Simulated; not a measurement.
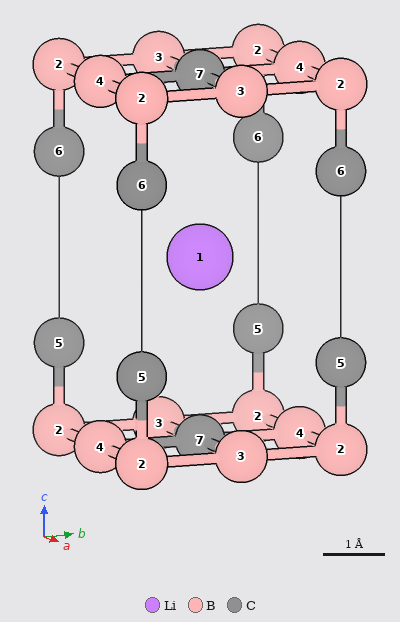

Figure 1. The input geometry (ball-and-stick view of the cell of the calculation, seen slightly off an axis; atoms are numbered from 1 in the order of the input). An atom can appear more than once, as a periodic image.

**Geometry relaxation, with input and output: LiB3C3 (part 1 of 2)**

The run: geometry relaxation of LiB3C3 (P4/mmm, 7 atoms in the cell). Method and program: DFT PBE, scalar-relativistic, plane waves, PAW, no spin polarisation.

The structure was made by a generator, so it may or may not be a known phase. Figures and captions count atoms from 1; the log counts them from 0 in places.

The input:
```yaml
crystal:
  lattice:
    - [3.5390160363, 0.0, 0.0]
    - [0.0, 3.5390160363, 0.0]
    - [0.0, 0.0, 6.0824772903]
  atoms:
    - { symbol: Li, position: [0.5, 0.5, 0.5] }
    - { symbol: B, position: [0.0, 0.0, 0.0] }
    - { symbol: B, position: [0.0, 0.5, 0.0] }
    - { symbol: B, position: [0.5, 0.0, 0.0] }
    - { symbol: C, position: [0.0, 0.0, 0.2380542338] }
    - { symbol: C, position: [0.0, 0.0, 0.7619457662] }
    - { symbol: C, position: [0.5, 0.5, 0.0] }
basis:
  ecutwfc: 420
kpoints:
  mp_grid: { grid: [10, 10, 6] }
hamiltonian:
  xc: pbe
scf:
  occupations: { method: gaussian, width: 0.1 }
output:
  forces: true
  stress: true
  eigenvalues: true
relax:
  adjacent_minimum: "off"
  f_tol: 0.01
  max_steps: 80
  cell: { stress_tol: 0.05 }
```

Machine: 1 thread of Intel Xeon @ 2.50GHz (Skylake/Cascade Lake), 189 GiB of memory available, shared host.

Command:
```bash
dft run input.yaml --threads 1 --pin off --max-ram 2560MiB --backend cpu --events-out ev --progress --plain --runs-dir out
```

Output:
```
Engine: dft, x86_64-unknown-linux-gnu
Pseudopotentials: kind: paw
Pseudopotential: Li, paw, valence charge 3, recommended cutoff 420 eV (normal), Li.paw
Pseudopotential: B, paw, valence charge 3, recommended cutoff 420 eV (normal), B.paw
Pseudopotential: C, paw, valence charge 4, recommended cutoff 420 eV (normal), C.paw
Functional definition: PBE
  parameter kappa = 0.804
  parameter beta = 0.06672455060314922
  exchange = pbe_x(kappa = kappa, mu = beta*pi^2/3)
  correlation = pbe_c(beta = beta)
Crystal: 7 atoms, lattice volume = 76.181 Å³
Basis set: ecut = 420 eV, 1497 PW (Γ), exchange–correlation on 48×48×90 points (8 copies of the dense FFT grid, shifted against one another)
Bands: 19, of which v1, the nominal top of the filled ones, is band 12 counted from 1 (11 counted from 0)
Symmetry: 16 space group operations
Space group: P4/mmm (ITA 123), of the structure as read, at distance tolerance 4.2e-5 Å
k-points: 84 of 600
Non-local potential: Li, projectors of the file, l = 0: 3, l = 1: 2, l = 2: 1
Non-local potential: B, projectors of the file, l = 0: 2, l = 1: 2, l = 2: 1
Non-local potential: C, projectors of the file, l = 0: 2, l = 1: 2, l = 2: 1
PAW form: soft (Blöchl's): semilocal exchange-correlation on the pseudo side does not see the compensation charge
PAW one-centre angular grid: Li, 110 points (default); XC on 64 Gauss nodes
PAW one-centre angular grid: B, 110 points (default); XC on 64 Gauss nodes
PAW one-centre angular grid: C, 110 points (default); XC on 64 Gauss nodes
Initial density: superposition of atomic densities (neutral atoms: chi_scale 0, normalization atom), corrected by the library's trained network
Initial wavefunctions: pseudopotential atomic-orbital guess
Functional: x = pbe(κ = 0.804, μ = 0.2195149727645171), c = pbe(β = 0.06672455060314922)
SCF iter   1: F=—  HF=-1412.901733 eV  |F-HF|=—  |Δ(HF+E_count)|=         —  Δρ=8.08e-3  dr2=6.94e-2  ethr=1.77e-3  ⟨swp⟩=5.7  Hψ=8374  notcnv=0  defer=13
preconditioner: auto → Kerker (q_TF=auto, 2.251 Å⁻¹)  [metal: Δε(μ)=0.008 eV  Ē_g=9.710 eV  σ=0.100 eV  W_gap=0.04  n_scr=16 (ndim 8)  ℏωp=20.0 eV  f_vac=0.000  D(μ)=1.82/eV (n_scr^D=16)]
SCF iter   2: F=—  HF=-1412.894783 eV  |F-HF|=—  |Δ(HF+E_count)|=   6.95e-3  Δρ=4.47e-3  dr2=2.56e-2  ethr=2.89e-4  ⟨swp⟩=1.0  Hψ=2268  notcnv=0  defer=21
SCF iter   3: F=—  HF=-1412.891399 eV  |F-HF|=—  |Δ(HF+E_count)|=   3.38e-3  Δρ=9.13e-4  dr2=1.84e-3  ethr=1.07e-4  ⟨swp⟩=2.1  Hψ=1982  notcnv=0  defer=21
SCF iter   4: F=—  HF=-1412.891363 eV  |F-HF|=—  |Δ(HF+E_count)|=   3.60e-5  Δρ=3.18e-4  dr2=2.85e-4  ethr=7.65e-6  ⟨swp⟩=2.5  Hψ=1998  notcnv=0  defer=21
SCF iter   5: F=—  HF=-1412.891335 eV  |F-HF|=—  |Δ(HF+E_count)|=   2.79e-5  Δρ=1.04e-4  dr2=2.32e-5  ethr=1.19e-6  ⟨swp⟩=2.2  Hψ=1892  notcnv=0  defer=21
SCF iter   6: F=—  HF=-1412.891379 eV  |F-HF|=—  |Δ(HF+E_count)|=   4.45e-5  Δρ=3.80e-5  dr2=2.92e-6  ethr=9.67e-8  ⟨swp⟩=2.3  Hψ=2081  notcnv=0  defer=23
SCF iter   7: F=—  HF=-1412.891380 eV  |F-HF|=—  |Δ(HF+E_count)|=   5.46e-7  Δρ=9.37e-6  dr2=1.57e-7  ethr=1.21e-8  ⟨swp⟩=2.0  Hψ=1914  notcnv=0  defer=24
SCF iter   8: F=-1412.891380 eV  HF=-1412.891380 eV  |F-HF|=5.93e-9  |Δ(HF+E_count)|=   8.06e-8  Δρ=2.83e-6  dr2=1.36e-8  ethr=4.17e-10  ⟨swp⟩=8.7  Hψ=6908  notcnv=0
SCF 1 converged in 8 iterations: F = -1412.891380 eV  dr2 = 1.36e-8
  greatest PAW one-centre occupation: 1.000 electrons in one spin orbital (limit 2), on the Li atom at site 0 (counted from 0), in its partial waves of l = 0
relax step   1: F+E_penalty+E_count = -1412.89137993 eV  Δ(F+E_penalty+E_count) = +0.000e0 eV  max|allowed force component| = 1.115e-1 eV/Å  Δτ_max = 0.0000 Å  P = -0.303 GPa  Ω = 76.181 Å³  (8 SCF iters, dr2 threshold 1.00e-7 eV, accepted)
Crystal: 7 atoms, lattice volume = 76.579 Å³
Initial density: handed on by an earlier stage of this run
Initial wavefunctions: those handed on with the density
iter 1 solved again at ethr=7.19e-6 eV; its pass at ethr=3.10e-3 eV (dr2=1.73e-3 eV) is discarded
SCF iter   1: F=—  HF=-1412.891284 eV  |F-HF|=—  |Δ(HF+E_count)|=         —  Δρ=1.75e-3  dr2=1.65e-3  ethr=7.19e-6  ⟨swp⟩=2.7  Hψ=9106  notcnv=0
preconditioner: auto → Kerker (q_TF=auto, 2.249 Å⁻¹)  [metal: Δε(μ)=0.016 eV  Ē_g=9.695 eV  σ=0.100 eV  W_gap=0.09  n_scr=16 (ndim 8)  ℏωp=19.9 eV  f_vac=0.000  D(μ)=2.24/eV (n_scr^D=16)]
SCF iter   2: F=—  HF=-1412.891121 eV  |F-HF|=—  |Δ(HF+E_count)|=   1.63e-4  Δρ=8.95e-4  dr2=4.10e-4  ethr=6.88e-6  ⟨swp⟩=1.0  Hψ=1596  notcnv=0
SCF iter   3: F=—  HF=-1412.891111 eV  |F-HF|=—  |Δ(HF+E_count)|=   9.79e-6  Δρ=9.29e-5  dr2=7.03e-6  ethr=1.71e-6  ⟨swp⟩=1.2  Hψ=1683  notcnv=0
SCF iter   4: F=—  HF=-1412.891111 eV  |F-HF|=—  |Δ(HF+E_count)|=   7.89e-7  Δρ=3.13e-5  dr2=1.08e-6  ethr=2.93e-8  ⟨swp⟩=2.2  Hψ=2257  notcnv=0
iter 5 did not close the SCF: its close was put off for the readings that it lacked (scf_convergence_deferred on its scf_iter line)
SCF iter   5: F=-1412.891111 eV  HF=-1412.891111 eV  |F-HF|=9.04e-9  |Δ(HF+E_count)|=   2.26e-7  Δρ=1.08e-5  dr2=1.68e-7  ethr=4.49e-9  ⟨swp⟩=2.1  Hψ=2412  notcnv=0
SCF iter   6: F=-1412.891111 eV  HF=-1412.891111 eV  |F-HF|=2.12e-9  |Δ(HF+E_count)|=   5.30e-8  Δρ=2.58e-6  dr2=1.42e-8  ethr=7.00e-10  ⟨swp⟩=3.0  Hψ=5938  notcnv=0
SCF 2 converged in 6 iterations: F = -1412.891111 eV  dr2 = 1.42e-8
relax step   2: F+E_penalty+E_count = -1412.89111096 eV  Δ(F+E_penalty+E_count) = +2.690e-4 eV  max|allowed force component| = 2.766e-2 eV/Å  Δτ_max = 0.0108 Å  P = -0.231 GPa  Ω = 76.579 Å³  energy of the carried Pulay correction = -7.344e-4 eV  (6 SCF iters, dr2 threshold 7.00e-7 eV, accepted)
Crystal: 7 atoms, lattice volume = 76.366 Å³
iter 1 solved again at ethr=8.45e-7 eV; its pass at ethr=3.10e-3 eV (dr2=2.03e-4 eV) is discarded
SCF iter   1: F=—  HF=-1412.891750 eV  |F-HF|=—  |Δ(HF+E_count)|=         —  Δρ=5.82e-4  dr2=1.98e-4  ethr=8.45e-7  ⟨swp⟩=2.5  Hψ=8751  notcnv=0
preconditioner: auto → Kerker (q_TF=auto, 2.250 Å⁻¹)  [metal: Δε(μ)=0.017 eV  Ē_g=9.704 eV  σ=0.100 eV  W_gap=0.10  n_scr=16 (ndim 8)  ℏωp=19.9 eV  f_vac=0.000  D(μ)=2.19/eV (n_scr^D=16)]
SCF iter   2: F=—  HF=-1412.891769 eV  |F-HF|=—  |Δ(HF+E_count)|=   1.89e-5  Δρ=3.01e-4  dr2=5.44e-5  ethr=8.27e-7  ⟨swp⟩=1.0  Hψ=1596  notcnv=0
SCF iter   3: F=—  HF=-1412.891758 eV  |F-HF|=—  |Δ(HF+E_count)|=   1.05e-5  Δρ=4.04e-5  dr2=2.37e-6  ethr=2.27e-7  ⟨swp⟩=1.2  Hψ=1770  notcnv=0
iter 4 did not close the SCF: its close was put off for the readings that it lacked (scf_convergence_deferred on its scf_iter line)
SCF iter   4: F=-1412.891758 eV  HF=-1412.891758 eV  |F-HF|=4.96e-8  |Δ(HF+E_count)|=   3.23e-7  Δρ=1.66e-5  dr2=3.56e-7  ethr=9.89e-9  ⟨swp⟩=2.3  Hψ=2227  notcnv=0
iter 5 did not close the SCF: its close was put off for the readings that it lacked (scf_convergence_deferred on its scf_iter line)
SCF iter   5: F=-1412.891758 eV  HF=-1412.891758 eV  |F-HF|=2.36e-10  |Δ(HF+E_count)|=   3.88e-8  Δρ=4.71e-6  dr2=2.62e-8  ethr=1.48e-9  ⟨swp⟩=2.6  Hψ=2420  notcnv=0
SCF iter   6: F=-1412.891758 eV  HF=-1412.891758 eV  |F-HF|=1.57e-9  |Δ(HF+E_count)|=   5.58e-9  Δρ=1.45e-6  dr2=5.29e-9  ethr=1.09e-10  ⟨swp⟩=2.6  Hψ=5793  notcnv=0
SCF 3 converged in 6 iterations: F = -1412.891758 eV  dr2 = 5.29e-9
relax step   3: F+E_penalty+E_count = -1412.89175812 eV  Δ(F+E_penalty+E_count) = -6.472e-4 eV  max|allowed force component| = 1.748e-2 eV/Å  Δτ_max = 0.0032 Å  P = -0.109 GPa  Ω = 76.366 Å³  energy of the carried Pulay correction = -3.419e-4 eV  (6 SCF iters, dr2 threshold 5.74e-7 eV, accepted)
Crystal: 7 atoms, lattice volume = 76.303 Å³
iter 1 solved again at ethr=7.35e-8 eV; its pass at ethr=3.10e-3 eV (dr2=1.76e-5 eV) is discarded
SCF iter   1: F=—  HF=-1412.891859 eV  |F-HF|=—  |Δ(HF+E_count)|=         —  Δρ=1.25e-4  dr2=1.66e-5  ethr=7.35e-8  ⟨swp⟩=2.2  Hψ=8224  notcnv=0
preconditioner: auto → Kerker (q_TF=auto, 2.250 Å⁻¹)  [metal: Δε(μ)=0.018 eV  Ē_g=9.708 eV  σ=0.100 eV  W_gap=0.10  n_scr=16 (ndim 8)  ℏωp=19.9 eV  f_vac=0.000  D(μ)=2.20/eV (n_scr^D=16)]
SCF iter   2: F=—  HF=-1412.891900 eV  |F-HF|=—  |Δ(HF+E_count)|=   4.08e-5  Δρ=6.68e-5  dr2=5.69e-6  ethr=6.94e-8  ⟨swp⟩=1.0  Hψ=1596  notcnv=0
SCF iter   3: F=—  HF=-1412.891898 eV  |F-HF|=—  |Δ(HF+E_count)|=   1.75e-6  Δρ=1.10e-5  dr2=2.72e-7  ethr=2.37e-8  ⟨swp⟩=2.8  Hψ=2578  notcnv=0
iter 4 did not close the SCF: its close was put off for the readings that it lacked (scf_convergence_deferred on its scf_iter line)
SCF iter   4: F=-1412.891898 eV  HF=-1412.891898 eV  |F-HF|=2.34e-8  |Δ(HF+E_count)|=   2.40e-8  Δρ=4.43e-6  dr2=4.99e-8  ethr=1.13e-9  ⟨swp⟩=1.1  Hψ=1689  notcnv=0
iter 5 did not close the SCF: its close was put off for the readings that it lacked (scf_convergence_deferred on its scf_iter line)
SCF iter   5: F=-1412.891898 eV  HF=-1412.891898 eV  |F-HF|=2.20e-9  |Δ(HF+E_count)|=   6.71e-9  Δρ=1.56e-6  dr2=5.99e-9  ethr=2.08e-10  ⟨swp⟩=2.7  Hψ=2290  notcnv=0
SCF iter   6: F=-1412.891898 eV  HF=-1412.891898 eV  |F-HF|=5.93e-11  |Δ(HF+E_count)|=  5.89e-10  Δρ=5.68e-7  dr2=6.26e-10  ethr=2.50e-11  ⟨swp⟩=2.2  Hψ=4952  notcnv=0
SCF 4 converged in 6 iterations: F = -1412.891898 eV  dr2 = 6.26e-10
relax step   4: F+E_penalty+E_count = -1412.89189798 eV  Δ(F+E_penalty+E_count) = -1.399e-4 eV  max|allowed force component| = 1.434e-3 eV/Å  Δτ_max = 0.0002 Å  P = -0.023 GPa  Ω = 76.303 Å³  energy of the carried Pulay correction = -2.258e-4 eV  (6 SCF iters, dr2 threshold 5.25e-8 eV, accepted)
Initial wavefunctions: pseudopotential atomic-orbital guess (no wavefunctions were taken with the density)
iter 1 solved again at ethr=1.54e-8 eV; its pass at ethr=3.10e-3 eV (dr2=3.69e-6 eV) is discarded
SCF iter   1: F=—  HF=-1412.892065 eV  |F-HF|=—  |Δ(HF+E_count)|=         —  Δρ=1.61e-5  dr2=1.66e-8  ethr=1.54e-8  ⟨swp⟩=3.4  Hψ=12582  notcnv=0
preconditioner: auto → Kerker (q_TF=auto, 2.250 Å⁻¹)  [metal: Δε(μ)=0.017 eV  Ē_g=9.707 eV  σ=0.100 eV  W_gap=0.10  n_scr=16 (ndim 8)  ℏωp=19.9 eV  f_vac=0.000  D(μ)=2.21/eV (n_scr^D=16)]
SCF iter   2: F=—  HF=-1412.892111 eV  |F-HF|=—  |Δ(HF+E_count)|=   4.61e-5  Δρ=8.33e-6  dr2=4.70e-9  ethr=6.93e-11  ⟨swp⟩=2.5  Hψ=2702  notcnv=0
SCF iter   3: F=—  HF=-1412.892112 eV  |F-HF|=—  |Δ(HF+E_count)|=   5.09e-7  Δρ=8.86e-7  dr2=2.32e-10  ethr=1.96e-11  ⟨swp⟩=2.0  Hψ=2472  notcnv=0
iter 4 did not close the SCF: its close was put off for the readings that it lacked (scf_convergence_deferred on its scf_iter line)
SCF iter   4: F=-1412.892112 eV  HF=-1412.892112 eV  |F-HF|=1.13e-10  |Δ(HF+E_count)|=   2.03e-9  Δρ=2.20e-7  dr2=6.10e-11  ethr=1.00e-12  ⟨swp⟩=2.5  Hψ=2426  notcnv=0
iter 5 did not close the SCF: its close was put off for the readings that it lacked (scf_convergence_deferred on its scf_iter line)
SCF iter   5: F=-1412.892112 eV  HF=-1412.892112 eV  |F-HF|=3.87e-12  |Δ(HF+E_count)|=  1.16e-10  Δρ=9.19e-8  dr2=1.24e-11  ethr=1.00e-12  ⟨swp⟩=1.3  Hψ=1625  notcnv=0
SCF iter   6: F=-1412.892112 eV  HF=-1412.892112 eV  |F-HF|=4.55e-13  |Δ(HF+E_count)|=  8.41e-12  Δρ=3.65e-8  dr2=2.03e-12  ethr=1.00e-12  ⟨swp⟩=3.2  Hψ=5499  notcnv=0
SCF 5 converged in 6 iterations: F = -1412.892112 eV  dr2 = 2.03e-12
relax step   5: F+E_penalty+E_count = -1412.89211191 eV  Δ(F+E_penalty+E_count) = -2.139e-4 eV  max|allowed force component| = 1.177e-3 eV/Å  Δτ_max = 0.0000 Å  P = -0.019 GPa  Ω = 76.303 Å³  stress off target by 2.60e-2 GPa  SCF on the basis re-selected at this cell (its energy is not comparable with the rows above)  (6 SCF iters)
```

Cost: the PBE cell relaxation behind this (7 atoms in its input) needed 1.7 min on one thread of Intel Xeon at 2.5 GHz (Skylake/Cascade Lake). The machine was shared, and the program was a development build.
